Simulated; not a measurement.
# Layer-resolved density of states of Sr/W(100)

The density of states of Sr/W(100), projected onto the atoms of each layer (PBE, 5 × 5 k-points in the plane). Symbols along the top name the layers, the dashed line is the Fermi level. The brightest or darkest 1 % of values share one colour.

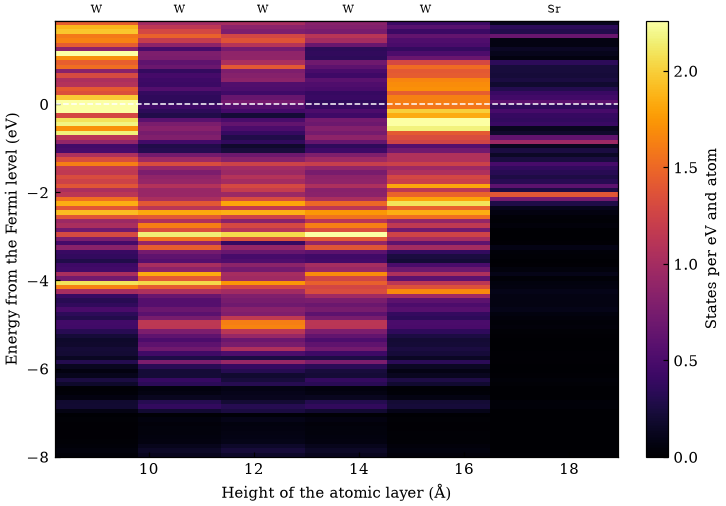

The filled Sr states in this window gather around −1.8 eV: 52 % of them lie within 0.75 eV of it. Within 1 eV of the Fermi level the W layers at 9.0 and 15.3 Å have the most states, 1.61 per eV and atom, and the Sr layer at 17.7 Å the fewest, 0.36. There is one Sr atom to 20.0 Å² of surface. Sr sits on the upper face alone, in hollows; whether it would rather sit elsewhere isn't told here. The lower face is bare. Only some of the empty bands were computed, so the map stops below the last of them and may lack states near its top. Spin–orbit coupling is left out.

The run (relaxation of atoms and DOS, PBE, SrW10, 22 atoms, k-mesh 5×5×1, cutoff 420 eV) took 4.7 min on 4 threads of Arm Neoverse V2, shared host.
